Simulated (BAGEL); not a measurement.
# HF/STO-3G (density fitting with qzvpp-jkfit) run of CH5BClP (SMILES CB(P)Cl)

Aim: the vertical ionisation energy of CH5BClP at HF/STO-3G (density fitting with qzvpp-jkfit), from 2 runs. 

The calculation is run with BAGEL 1.2.2.

2 further runs of the same task are left out: 2 set aside as unsound or not needed.

## (1) The system as given

CH5BClP: 9 atoms, total charge 0, spin state singlet. SMILES: `CB(P)Cl`. The shape is that of a GFN2-xTB optimisation. This is one conformer, not always the lowest.

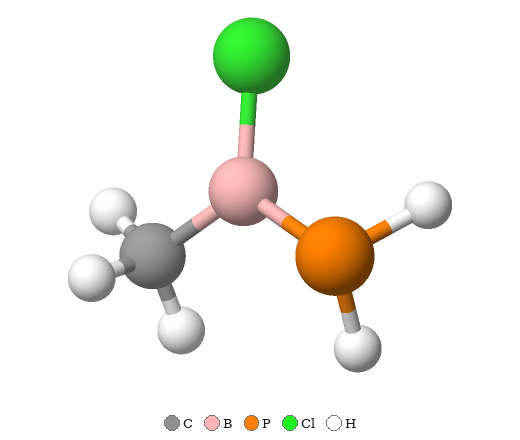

Viewed from a chosen angle; carbon grey, boron pink, phosphorus orange, chlorine green, hydrogen white.

## (2) A single-point energy at HF/STO-3G (density fitting with qzvpp-jkfit)

Input file hf.json:

```json
{ "bagel": [

{
  "title": "molecule",
  "basis": "sto-3g",
  "df_basis": "qzvpp-jkfit",
  "angstrom": true,
  "geometry": [
    { "atom": "C", "xyz": [      -0.104010,       1.173610,      -0.518770 ] },
    { "atom": "B", "xyz": [      -0.220220,      -0.393650,      -0.369930 ] },
    { "atom": "P", "xyz": [       0.906160,      -1.373220,       0.810870 ] },
    { "atom": "Cl", "xyz": [      -1.229290,      -1.287310,      -1.425480 ] },
    { "atom": "H", "xyz": [       0.849320,       1.422560,      -0.988050 ] },
    { "atom": "H", "xyz": [      -0.103370,       1.684690,       0.442660 ] },
    { "atom": "H", "xyz": [      -0.887940,       1.609040,      -1.133070 ] },
    { "atom": "H", "xyz": [      -0.025350,      -2.287020,       1.266340 ] },
    { "atom": "H", "xyz": [       0.814710,      -0.548720,       1.915420 ] }
  ]
},

{ "title": "hf" },

{ "title": "print", "file": "orbitals.molden", "orbitals": true }

]}
```

Run with:

```sh
BAGEL_NUM_THREADS=1 BAGEL hf.json > hf.out
```

What it wrote:

```text
* using 1 threads per process

  ===============================================================
  ===============================================================

  *** Geometry ***

  { "atom" : "C", "xyz" : [     -0.196550,      2.217801,     -0.980333 ] },
  { "atom" : "B", "xyz" : [     -0.416155,     -0.743891,     -0.699066 ] },
  { "atom" : "P", "xyz" : [      1.712394,     -2.595010,      1.532322 ] },
  { "atom" : "Cl", "xyz" : [     -2.323021,     -2.432663,     -2.693767 ] },
  { "atom" : "H", "xyz" : [      1.604982,      2.688249,     -1.867144 ] },
  { "atom" : "H", "xyz" : [     -0.195341,      3.183603,      0.836506 ] },
  { "atom" : "H", "xyz" : [     -1.677963,      3.040645,     -2.141192 ] },
  { "atom" : "H", "xyz" : [     -0.047905,     -4.321841,      2.393036 ] },
  { "atom" : "H", "xyz" : [      1.539579,     -1.036931,      3.619619 ] },

  Number of auxiliary basis functions:      496

  Since a DF basis is specified, we compute 2- and 3-index integrals:
    o Being stored without compression. Storage requirement is 0.004 GB

  Number of basis functions:       33
  Number of electrons      :       48

    * METHOD: MOLECULE                             0.18

  *** RHF ***

  === Nuclear Repulsion ===
   185.1917277719

      * DIIS with orbital gradients will be used.

  === RHF iteration (sto-3g) ===
      0       -856.18376322          0.01027793           0.03
      1       -856.23481082          0.00292983           0.03
      2       -856.23875703          0.00074752           0.03
      3       -856.23913099          0.00007935           0.03
      4       -856.23913596          0.00002191           0.03
      5       -856.23913637          0.00000390           0.03
      6       -856.23913638          0.00000069           0.03
      7       -856.23913638          0.00000021           0.03
      8       -856.23913638          0.00000007           0.03
      9       -856.23913638          0.00000002           0.03
     10       -856.23913638          0.00000000           0.03
    * SCF iteration converged.

    * Permanent dipole moment:
           (   -0.236226,    -0.449297,    -0.548974) a.u.

    * METHOD: HF                                   0.41

    * METHOD: PRINT                                0.00

  ===============================================================
```

Wall time 0.76 s (1 thread of Arm Neoverse V2, shared host).

## (3) The doublet cation at the same level

Input file job.json:

```json
{ "bagel" : [

{
  "title" : "molecule",
  "basis" : "sto-3g",
  "df_basis" : "qzvpp-jkfit",
  "angstrom" : true,
  "geometry" : [
    { "atom" : "C", "xyz" : [   -0.104010,    1.173610,   -0.518770 ] },
    { "atom" : "B", "xyz" : [   -0.220220,   -0.393650,   -0.369930 ] },
    { "atom" : "P", "xyz" : [    0.906160,   -1.373220,    0.810870 ] },
    { "atom" : "Cl", "xyz" : [   -1.229290,   -1.287310,   -1.425480 ] },
    { "atom" : "H", "xyz" : [    0.849320,    1.422560,   -0.988050 ] },
    { "atom" : "H", "xyz" : [   -0.103370,    1.684690,    0.442660 ] },
    { "atom" : "H", "xyz" : [   -0.887940,    1.609040,   -1.133070 ] },
    { "atom" : "H", "xyz" : [   -0.025350,   -2.287020,    1.266340 ] },
    { "atom" : "H", "xyz" : [    0.814710,   -0.548720,    1.915420 ] }
  ]
},
{
  "title" : "uhf",
  "charge" : 1,
  "nopen" : 1
},
{
  "title" : "print",
  "file" : "orbitals.molden",
  "orbitals" : true
}

]}
```

Run with:

```sh
BAGEL_NUM_THREADS=1 BAGEL job.json > job.out
```

What it wrote:

```text
* using 1 threads per process

  ===============================================================
  ===============================================================

  *** Geometry ***

  { "atom" : "C", "xyz" : [     -0.196550,      2.217801,     -0.980333 ] },
  { "atom" : "B", "xyz" : [     -0.416155,     -0.743891,     -0.699066 ] },
  { "atom" : "P", "xyz" : [      1.712394,     -2.595010,      1.532322 ] },
  { "atom" : "Cl", "xyz" : [     -2.323021,     -2.432663,     -2.693767 ] },
  { "atom" : "H", "xyz" : [      1.604982,      2.688249,     -1.867144 ] },
  { "atom" : "H", "xyz" : [     -0.195341,      3.183603,      0.836506 ] },
  { "atom" : "H", "xyz" : [     -1.677963,      3.040645,     -2.141192 ] },
  { "atom" : "H", "xyz" : [     -0.047905,     -4.321841,      2.393036 ] },
  { "atom" : "H", "xyz" : [      1.539579,     -1.036931,      3.619619 ] },

  Number of auxiliary basis functions:      496

  Since a DF basis is specified, we compute 2- and 3-index integrals:
    o Being stored without compression. Storage requirement is 0.004 GB

  Number of basis functions:       33
  Number of electrons      :       48

    * METHOD: MOLECULE                             0.18

  *** Open-shell HF ***

  === Nuclear Repulsion ===
   185.1917277719

      * DIIS with orbital gradients will be used.

  === UHF iteration (sto-3g) ===
      0       -855.88135856          0.02688290           0.06
      1       -855.97444609          0.00894488           0.06
      2       -855.98507105          0.00323578           0.05
      3       -855.98709947          0.00141842           0.05
      4       -855.98843274          0.00067972           0.06
      5       -855.98891276          0.00032864           0.05
      6       -855.98903904          0.00011597           0.05
      7       -855.98905071          0.00003742           0.06
      8       -855.98905194          0.00001060           0.05
      9       -855.98905210          0.00000444           0.05
     10       -855.98905216          0.00000178           0.05
     11       -855.98905217          0.00000072           0.05
     12       -855.98905217          0.00000033           0.05
     13       -855.98905217          0.00000016           0.05
     14       -855.98905217          0.00000009           0.06
     15       -855.98905217          0.00000005           0.05
     16       -855.98905217          0.00000002           0.06
     17       -855.98905217          0.00000001           0.06
    * SCF iteration converged.

    * S^2 (UHF) is 0.7560

    * Permanent dipole moment:
           (   -1.748818,     0.369942,    -2.034843) a.u.

    * METHOD: UHF                                  1.08

    * METHOD: PRINT                                0.00

  ===============================================================
```

Wall time 1.4 s (1 thread of Arm Neoverse V2, shared host).

## (4) Results

Level: HF/STO-3G (density fitting with qzvpp-jkfit).

```
                                          quantity          value
                     singlet CH5BClP: total energy  -856.23914 Eh
                    singlet CH5BClP: dipole moment         1.90 D
                      singlet CH5BClP: HOMO energy       -7.78 eV
                      singlet CH5BClP: LUMO energy        6.20 eV
                    singlet CH5BClP: HOMO–LUMO gap       13.99 eV
                      doublet cation: total energy  -855.98905 Eh
                              doublet cation: ⟨S²⟩          0.756
vertical ionisation energy (to the doublet cation)       6.805 eV
```

In words: The vertical ionisation energy comes to 6.81 eV (157 kcal/mol). −ε(HOMO) before ionisation, 7.78 eV, is 0.98 eV above this ionisation energy. In a minimal basis such a difference can be off by several eV, whatever the method.
